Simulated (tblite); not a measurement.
```xyz
19
charge 0, multiplicity 1
C    -0.9140    2.7922    0.7289
C    -0.9385    1.6236    0.4552
C    -0.9469    0.2523    0.0826
C    -2.0424   -0.5010    0.2359
C    -2.0987   -1.9346   -0.1710
F    -3.0159   -2.6190    0.5899
O     0.1542   -0.2690   -0.5481
C     1.4184    0.0933   -0.1458
C     1.7240    0.5112    1.0737
C     2.4048   -0.1077   -1.2538
H    -0.9114    3.8093    0.9863
H    -2.9412   -0.0745    0.6496
H    -2.4211   -2.0442   -1.2154
H    -1.1298   -2.4284   -0.0377
H     2.7367    0.7605    1.3262
H     0.9869    0.6232    1.8488
H     2.1925    0.5854   -2.0667
H     2.3157   -1.1186   -1.6470
H     3.4167    0.0551   -0.8991
```

Work out the structure from the coordinates.

Formula C8H9FO. SMILES: `C#C/C(=C/CF)OC(=C)C`. It has no ring. Among its groups: ether, alkene, alkyne, C–F bond. This geometry has C1 symmetry. Coordination: 2 C linear; 4 C trigonal planar; 2 C tetrahedral; 1 O bent.

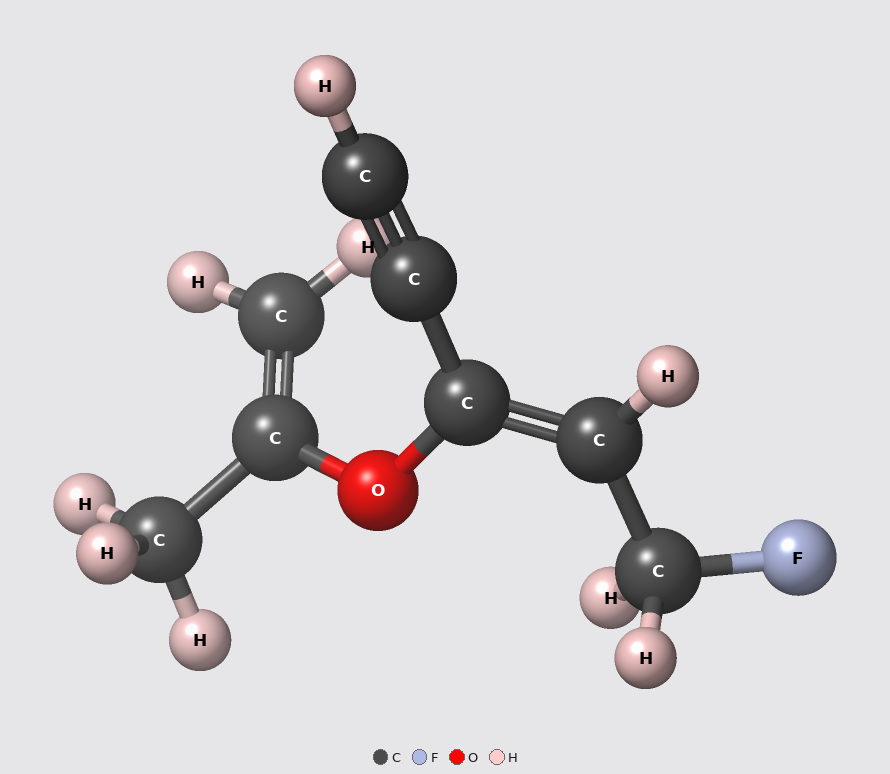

(Drawn from a calculation with tblite.)

The GFN2-xTB harmonic vibrations run behind this (19 atoms in its input) took 1.3 s (wall time) on one thread of Arm Neoverse N1, with a peak memory of 0.18 GiB. The host was shared with other jobs.
